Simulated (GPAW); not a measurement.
# The band structure of BeSe

A single layer of BeSe with a hexagonal cell, flat, a = 3.618 Å in the plane. The bands below were taken from an LDA calculation by GPAW (a plane-wave cutoff of 600 eV). Dots are the computed points. Zero is the top of the valence band.

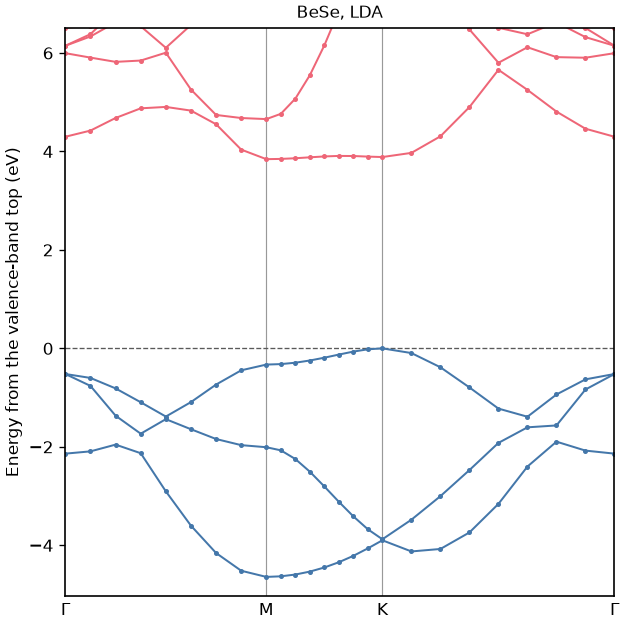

On the lines shown, the highest filled state is at K, the lowest empty one at M. The gap between them is 3.84 eV and indirect; the smallest vertical gap is 3.89 eV, at K. The top valence bands (3 of them) reach down to −4.6 eV. LDA as a rule gives too small a gap, so the measured one is probably larger. Spin–orbit coupling isn't included.

Measured cost of this study's runs, whether or not they are used above (GPAW, LDA, BeSe, 2 atoms, cutoff 600 eV), all on 8 MPI ranks of AMD EPYC 7R43 (Zen 3), shared host:

| run | k-mesh | wall time |
| --- | --- | --- |
| SCF | 12×12×1 | 7.1 s |
| bands | – | 7.2 s |

Each time is that of one step. Some steps read the files of earlier runs, which need not all be listed here.
